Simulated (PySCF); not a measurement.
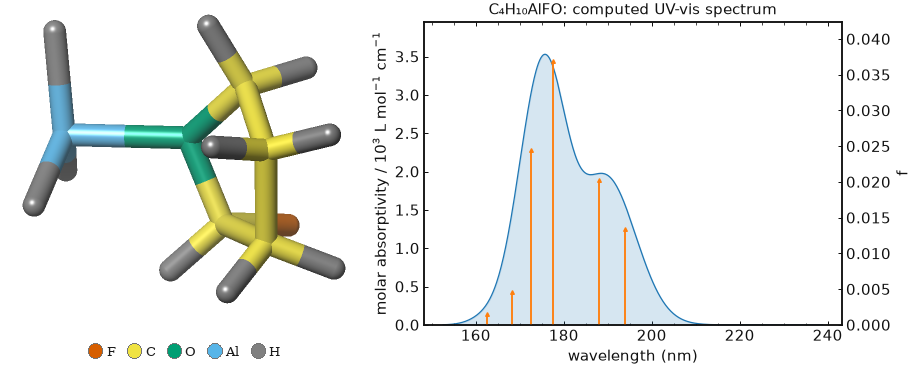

Computed absorption of C₄H₁₀AlFO, SMILES F[C@H]1CCC[O+]1[AlH3-], singlet. Vertical TDDFT excitations, PBE0/def2-SVPD, PySCF, at a GFN2-xTB geometry (no frequency check), gas phase. The lowest 6 singlet states are shown; each is broadened by a Gaussian of 1/e half-width 0.25 eV. Sticks give oscillator strengths (right axis).

Which of the computed transitions is the brightest, and what character does the calculation give it?

Answer. S3 at 6.98 eV (178 nm), f = 0.037, mainly HOMO → LUMO+1 (78 %).

Where is the maximum of the broadened curve, and how high is it?

Answer. At about 7.1 eV (176 nm), with ε near 3500 L mol⁻¹ cm⁻¹.

Caveats: states above the negative HOMO energy depend on the basis; the tight-binding geometry is rougher than a DFT one and adds to the error; one conformer of a flexible molecule; core orbitals are frozen in the response.

The TDDFT PBE0/def2-SVPD run behind this (17 atoms in its input) took 36 s on one thread of Arm Neoverse V1, with a peak memory of 0.9 GiB. The host was shared with other jobs.
